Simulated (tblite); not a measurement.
# Run report: CH₈N₄Si₃, geometry relaxation

CH₈N₄Si₃, computed with GFN2-xTB geometry optimisation, gas phase (tblite 0.8.0).

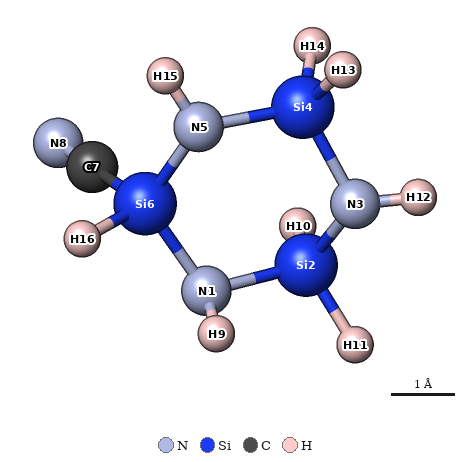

**Figure 1.** The structure as given in the input (ball-and-stick view, seen at a tilt; atoms are numbered from 1 in the order of the input).

Input:
```
{"job": {"kind": "relax", "xc": "GFN2-xTB", "basis": "xTB"}, "charge": 0, "multiplicity": 1}
N      0.100769     1.357622    -1.050582
Si     1.580130     0.838041    -0.240476
N      1.607659    -0.911302    -0.323478
Si     0.247005    -1.692047     0.536028
N     -1.282994    -1.093736    -0.103294
Si    -1.380867     0.626082    -0.414277
C     -1.905036     1.640967     0.985914
N     -2.247780     2.282923     1.888242
H      0.248766     1.183294    -2.069266
H      1.629293     1.397956     1.100216
H      2.731873     1.319832    -1.066739
H      2.501049    -1.362701    -0.147069
H      0.285513    -3.116179     0.202265
H      0.363493    -1.633532     1.988736
H     -2.118426    -1.551890     0.262232
H     -2.381483     0.744101    -1.546648
```

The first line tells a small driver script what to run in tblite; the rest is the geometry in Å.

Hardware: 1 CPU thread, shared host.

Launched with:
```bash
OMP_NUM_THREADS=1 python <driver script> task.json out
```

The program's output:
```
step      E/eV     max force
  0    -630.65371    3.179
  1    -630.64760    8.809
  2    -630.92849    0.888
  3    -630.96561    0.587
  4    -631.02788    0.566
  5    -631.05383    0.489
  6    -631.06460    0.225
  7    -631.07221    0.304
  8    -631.08170    0.372
  9    -631.08968    0.259
 10    -631.09587    0.237
 11    -631.10188    0.217
 12    -631.10849    0.293
 13    -631.11479    0.290
 14    -631.12011    0.196
 15    -631.12446    0.223
 16    -631.12776    0.179
 17    -631.13046    0.105
 18    -631.13321    0.120
 19    -631.13606    0.112
 20    -631.13837    0.098
 21    -631.13972    0.092
 22    -631.14060    0.092
 23    -631.14160    0.102
 24    -631.14302    0.112
 25    -631.14501    0.105
 26    -631.14714    0.142
 27    -631.14869    0.078
 28    -631.15000    0.102
 29    -631.15089    0.092
 30    -631.15161    0.095
 31    -631.15254    0.137
 32    -631.15386    0.143
 33    -631.15529    0.116
 34    -631.15667    0.087
 35    -631.15811    0.095
 36    -631.15973    0.096
 37    -631.16160    0.090
 38    -631.16359    0.123
 39    -631.16501    0.209
 40    -631.16604    0.276
 41    -631.16842    0.122
 42    -631.17081    0.154
 43    -631.17278    0.220
 44    -631.17416    0.126
 45    -631.17499    0.209
 46    -631.17669    0.083
 47    -631.17909    0.072
 48    -631.18353    0.168
 49    -631.18532    0.199
 50    -631.18285    0.582
 51    -631.18862    0.064
 52    -631.18941    0.068
 53    -631.19035    0.076
 54    -631.19076    0.046
 55    -631.19205    0.070
 56    -631.19282    0.097
 57    -631.19358    0.080
 58    -631.19401    0.074
 59    -631.19431    0.069
 60    -631.19450    0.049
 61    -631.19466    0.059
 62    -631.19490    0.070
 63    -631.19517    0.044
 64    -631.19535    0.050
 65    -631.19547    0.052
 66    -631.19555    0.079
 67    -631.19566    0.035
 68    -631.19577    0.026
 69    -631.19605    0.026
 70    -631.19623    0.031
 71    -631.19659    0.038
 72    -631.19685    0.034
 73    -631.19706    0.035
 74    -631.19723    0.036
 75    -631.19751    0.043
 76    -631.19801    0.061
 77    -631.19877    0.079
 78    -631.19949    0.067
 79    -631.19994    0.040
 80    -631.20014    0.046
 81    -631.20022    0.054
 82    -631.20036    0.036
 83    -631.20065    0.037
 84    -631.20094    0.046
 85    -631.20139    0.045
 86    -631.20164    0.034
 87    -631.20181    0.031
 88    -631.20194    0.034
 89    -631.20206    0.033
 90    -631.20219    0.031
 91    -631.20235    0.051
 92    -631.20256    0.049
 93    -631.20287    0.036
 94    -631.20338    0.036
 95    -631.20357    0.039
 96    -631.20371    0.030
 97    -631.20383    0.031
 98    -631.20394    0.027
 99    -631.20406    0.033
100    -631.20413    0.027
101    -631.20420    0.027
102    -631.20425    0.020
103    -631.20429    0.018
104    -631.20431    0.015
105    -631.20433    0.011
106    -631.20434    0.020
107    -631.20437    0.019
108    -631.20440    0.020
109    -631.20442    0.011
110    -631.20444    0.009
111    -631.20444    0.017
112    -631.20446    0.019
113    -631.20447    0.021
114    -631.20449    0.015
115    -631.20451    0.011
116    -631.20453    0.015
117    -631.20455    0.015
118    -631.20456    0.013
119    -631.20458    0.008
120    -631.20460    0.010
121    -631.20462    0.012
122    -631.20465    0.013
123    -631.20468    0.016
124    -631.20472    0.016
125    -631.20476    0.015
126    -631.20481    0.017
127    -631.20487    0.021
128    -631.20497    0.031
129    -631.20512    0.057
130    -631.20533    0.064
131    -631.20557    0.077
132    -631.20578    0.037
133    -631.20591    0.042
134    -631.20603    0.060
135    -631.20618    0.042
136    -631.20632    0.076
137    -631.20652    0.036
138    -631.20670    0.053
139    -631.20687    0.036
140    -631.20703    0.033
141    -631.20718    0.061
142    -631.20737    0.076
143    -631.20762    0.078
144    -631.20811    0.051
145    -631.20842    0.057
146    -631.20877    0.044
147    -631.20902    0.045
148    -631.20924    0.034
149    -631.20945    0.034
150    -631.20961    0.035
151    -631.20987    0.050
152    -631.21019    0.052
153    -631.21056    0.043
154    -631.21097    0.044
155    -631.21127    0.051
156    -631.21151    0.035
157    -631.21169    0.064
158    -631.21184    0.031
159    -631.21201    0.023
160    -631.21214    0.027
161    -631.21230    0.030
162    -631.21248    0.033
163    -631.21266    0.034
164    -631.21279    0.030
165    -631.21289    0.025
166    -631.21297    0.023
167    -631.21305    0.025
168    -631.21312    0.026
169    -631.21319    0.022
170    -631.21324    0.014
171    -631.21329    0.022
172    -631.21332    0.018
173    -631.21334    0.011
174    -631.21336    0.011
175    -631.21339    0.015
176    -631.21342    0.017
177    -631.21346    0.022
178    -631.21351    0.020
179    -631.21356    0.019
180    -631.21362    0.022
181    -631.21369    0.024
182    -631.21380    0.042
183    -631.21395    0.052
184    -631.21416    0.068
185    -631.21440    0.053
186    -631.21464    0.044
187    -631.21489    0.050
188    -631.21520    0.048
189    -631.21568    0.152
190    -631.21634    0.117
191    -631.21741    0.226
192    -631.21815    0.123
193    -631.21904    0.125
194    -631.21956    0.161
195    -631.21894    0.275
196    -631.22059    0.118
197    -631.22103    0.108
198    -631.22232    0.164
199    -631.22326    0.070
200    -631.22352    0.096
201    -631.22352    0.096
202    -631.22798    0.077
203    -631.22941    0.228
204    -631.23045    0.378
205    -631.23177    0.258
206    -631.23390    0.280
207    -631.23392    0.413
208    -631.23532    0.516
209    -631.23440    0.516
210    -631.23357    0.451
211    -631.23719    0.576
212    -631.23764    0.276
213    -631.23762    0.267
214    -631.23994    0.107
215    -631.24029    0.385
216    -631.24094    0.161
217    -631.24115    0.231
218    -631.24271    0.060
219    -631.24275    0.239
220    -631.24391    0.144
221    -631.24332    0.232
222    -631.24330    0.159
223    -631.24337    0.197
224    -631.24507    0.096
225    -631.24516    0.087
226    -631.24551    0.095
227    -631.24573    0.042
228    -631.24588    0.059
229    -631.24604    0.057
230    -631.24617    0.098
231    -631.24624    0.072
232    -631.24637    0.046
233    -631.24643    0.031
234    -631.24649    0.033
235    -631.24653    0.029
236    -631.24654    0.008
237    -631.24655    0.012
238    -631.24656    0.007
```

Trajectory as extended XYZ (Å, eV, eV/Å), 7 of the 28 frames kept, from step=0 to step=238:
```
16
Properties=species:S:1:pos:R:3:forces:R:3 step=0 energy=-630.65371
N     0.1008    1.3576   -1.0506    0.1700  -1.0950  -0.2210
Si    1.5801    0.8380   -0.2405    0.4200   0.1340  -0.9400
N     1.6077   -0.9113   -0.3235   -0.9110  -0.0900   1.0290
Si    0.2470   -1.6920    0.5360    0.3420  -0.3750  -0.8810
N    -1.2830   -1.0937   -0.1033    0.6060   0.4190   0.6720
Si   -1.3809    0.6261   -0.4143    0.2600  -0.7080  -2.8460
C    -1.9050    1.6410    0.9859   -0.7460   1.7340   2.5580
N    -2.2478    2.2829    1.8882    0.4460  -0.9350  -1.2940
H     0.2488    1.1833   -2.0693   -0.5010   0.3190   1.2040
H     1.6293    1.3980    1.1002   -0.1230   0.0620   0.1490
H     2.7319    1.3198   -1.0667   -0.4530  -0.2100   0.2780
H     2.5010   -1.3627   -0.1471   -0.3900   0.1910  -0.1260
H     0.2855   -3.1162    0.2023    0.0210  -0.0100  -0.1940
H     0.3635   -1.6335    1.9887   -0.0230   0.3160   0.2340
H    -2.1184   -1.5519    0.2622    0.5040   0.2410  -0.2420
H    -2.3815    0.7441   -1.5466    0.3780   0.0060   0.6210
16
Properties=species:S:1:pos:R:3:forces:R:3 step=36 energy=-631.15973
N     0.1030    1.2591   -1.0508    0.0110  -0.0400   0.0070
Si    1.6045    0.8336   -0.2977    0.0450   0.0840  -0.0140
N     1.5672   -0.8670    0.0152    0.0600   0.0380  -0.0010
Si    0.2491   -1.8092    0.6127    0.0230   0.0170  -0.0440
N    -1.1857   -1.0250    0.0353   -0.0190  -0.0060   0.0260
Si   -1.3928    0.5976   -0.5200    0.0000  -0.0310   0.0360
C    -1.8954    1.6461    0.9557   -0.0560   0.0150  -0.0130
N    -2.2052    2.2778    1.8603   -0.0010  -0.0100  -0.0010
H     0.1441    1.6237   -1.9836   -0.0180   0.0180  -0.0350
H     1.7121    1.6333    0.9270    0.0030  -0.0540   0.0220
H     2.6879    1.0958   -1.2450   -0.0190  -0.0250  -0.0260
H     2.4548   -1.3342   -0.0300    0.0090  -0.0550   0.0660
H     0.3316   -3.1387   -0.0017   -0.0110   0.0010  -0.0060
H     0.2393   -1.8859    2.0829    0.0000   0.0230  -0.0330
H    -2.0322   -1.5375    0.2156   -0.0240   0.0100  -0.0050
H    -2.4035    0.6600   -1.5743   -0.0030   0.0150   0.0180
16
Properties=species:S:1:pos:R:3:forces:R:3 step=81 energy=-631.20022
N     0.1126    1.1813   -1.0002    0.0050  -0.0140   0.0110
Si    1.6998    0.7684   -0.4485    0.0080  -0.0010  -0.0210
N     1.5894   -0.7811    0.3050    0.0070  -0.0170  -0.0050
Si    0.2659   -1.8641    0.5378   -0.0150  -0.0010  -0.0040
N    -1.1864   -1.0076    0.1448   -0.0090   0.0100  -0.0070
Si   -1.4099    0.5830   -0.4677    0.0120   0.0120  -0.0010
C    -2.0722    1.6772    0.9121    0.0080  -0.0440  -0.0300
N    -2.4910    2.3518    1.7381   -0.0110   0.0280   0.0320
H     0.0752    2.0027   -1.5779   -0.0080   0.0210  -0.0180
H     2.1909    1.7433    0.5345    0.0080   0.0070   0.0200
H     2.5630    0.7188   -1.6377   -0.0110  -0.0120   0.0060
H     2.4726   -1.1389    0.6284   -0.0230   0.0040  -0.0020
H     0.3564   -3.0304   -0.3545    0.0340   0.0070  -0.0100
H     0.2230   -2.2652    1.9493    0.0100  -0.0090   0.0210
H    -2.0295   -1.5322    0.3033   -0.0120   0.0140   0.0170
H    -2.3807    0.6225   -1.5651   -0.0030  -0.0060  -0.0110
16
Properties=species:S:1:pos:R:3:forces:R:3 step=126 energy=-631.20481
N     0.1263    1.2166   -0.9316   -0.0100   0.0000  -0.0040
Si    1.7271    0.7311   -0.4857   -0.0100   0.0120  -0.0040
N     1.5757   -0.7388    0.4049    0.0100   0.0010  -0.0040
Si    0.2742   -1.8683    0.4950    0.0050   0.0030  -0.0020
N    -1.1832   -0.9755    0.2226   -0.0020  -0.0030  -0.0040
Si   -1.4030    0.5893   -0.4559   -0.0070  -0.0010   0.0010
C    -2.1587    1.6772    0.8784    0.0060   0.0050   0.0080
N    -2.6309    2.3395    1.6857   -0.0040   0.0040  -0.0100
H     0.0852    2.0622   -1.4747    0.0130   0.0040  -0.0050
H     2.3579    1.7286    0.3879   -0.0030  -0.0030   0.0030
H     2.4854    0.5440   -1.7332   -0.0070  -0.0020   0.0060
H     2.4343   -1.0565    0.8197    0.0100  -0.0120   0.0060
H     0.3912   -2.9175   -0.5305    0.0030   0.0000  -0.0110
H     0.2512   -2.4275    1.8497   -0.0050  -0.0060   0.0110
H    -2.0298   -1.4589    0.4692    0.0010  -0.0040   0.0080
H    -2.3239    0.5838   -1.5995   -0.0020   0.0010   0.0010
16
Properties=species:S:1:pos:R:3:forces:R:3 step=162 energy=-631.21248
N     0.1198    1.1113   -1.0205   -0.0090  -0.0040  -0.0020
Si    1.6936    0.7734   -0.3828    0.0020  -0.0070   0.0090
N     1.6068   -0.8028    0.3184    0.0090  -0.0020  -0.0180
Si    0.2736   -1.8945    0.4283    0.0180  -0.0010   0.0020
N    -1.1581   -0.9211    0.4007   -0.0090   0.0050  -0.0040
Si   -1.4038    0.5557   -0.4454   -0.0250   0.0210  -0.0040
C    -2.1298    1.7629    0.8000   -0.0050  -0.0160   0.0040
N    -2.5833    2.5009    1.5504    0.0070  -0.0060  -0.0220
H     0.0828    1.8608   -1.6895    0.0020   0.0040   0.0070
H     2.0803    1.7414    0.6533    0.0010  -0.0120  -0.0020
H     2.6182    0.7870   -1.5238   -0.0040   0.0120  -0.0060
H     2.4904   -1.1728    0.6236   -0.0100  -0.0030   0.0060
H     0.2740   -2.8378   -0.7022   -0.0110   0.0130   0.0050
H     0.3218   -2.5801    1.7212   -0.0030  -0.0100   0.0170
H    -1.9693   -1.3159    0.8452    0.0190   0.0060  -0.0060
H    -2.3383    0.4611   -1.5751    0.0150   0.0000   0.0140
16
Properties=species:S:1:pos:R:3:forces:R:3 step=198 energy=-631.22232
N     0.1525    1.2246   -0.8761   -0.0210   0.0980  -0.0370
Si    1.7389    0.7494   -0.3630   -0.0210   0.0140   0.0170
N     1.6449   -0.9197    0.0721    0.0630  -0.0740   0.0150
Si    0.2679   -1.8889    0.4602    0.0620  -0.0120   0.0160
N    -1.0744   -0.8045    0.5775   -0.0290  -0.0190  -0.0310
Si   -1.3705    0.5514   -0.4375    0.0090   0.0550   0.0440
C    -2.3488    1.7462    0.6336    0.0500   0.0050  -0.0010
N    -2.9378    2.4836    1.2835    0.0000  -0.0290  -0.0450
H     0.1181    2.0881   -1.3970   -0.0120  -0.1250   0.0660
H     2.1834    1.5678    0.7757   -0.0080  -0.0210  -0.0030
H     2.6305    0.8856   -1.5190    0.0220   0.0140  -0.0290
H     2.5352   -1.3873    0.1542   -0.1490   0.0660  -0.0170
H     0.0674   -2.8817   -0.6097    0.0020   0.0160   0.0370
H     0.4067   -2.5056    1.7840    0.0150  -0.0090  -0.0240
H    -1.8643   -1.1443    1.0989    0.0130   0.0030   0.0140
H    -2.1706    0.2646   -1.6358    0.0060   0.0180  -0.0210
16
Properties=species:S:1:pos:R:3:forces:R:3 step=238 energy=-631.24656
N     0.2774    1.3886   -0.4726   -0.0010   0.0000  -0.0010
Si    1.8195    0.6063   -0.4111    0.0000   0.0000  -0.0010
N     1.4937   -1.0720   -0.1648    0.0010   0.0010   0.0010
Si    0.1982   -1.8222    0.6969   -0.0010  -0.0010   0.0010
N    -1.1624   -0.7669    0.5275    0.0010  -0.0020   0.0000
Si   -1.2582    0.6122   -0.4971    0.0030   0.0010  -0.0010
C    -2.4876    1.7910    0.2771    0.0020  -0.0030  -0.0030
N    -3.2615    2.5112    0.7169   -0.0040   0.0040   0.0040
H     0.2965    2.3831   -0.6187    0.0000  -0.0020   0.0010
H     2.5850    1.2140    0.6856    0.0000   0.0000   0.0000
H     2.5188    0.7138   -1.6982   -0.0010   0.0000   0.0020
H     2.2757   -1.6772   -0.3465    0.0000   0.0000  -0.0010
H    -0.0475   -3.1141    0.0428    0.0000   0.0010   0.0010
H     0.4676   -1.9730    2.1332   -0.0010   0.0010  -0.0030
H    -2.0066   -1.0638    0.9856    0.0010   0.0000   0.0000
H    -1.7300    0.2986   -1.8546    0.0000   0.0000  -0.0010
```

Key numbers:

- outcome: converged
- total energy: −631.2466 eV
- wall time: 7.1 s
- peak memory: 0.18 GiB

Hardware: one thread of Arm Neoverse V1. The machine was shared with other jobs.
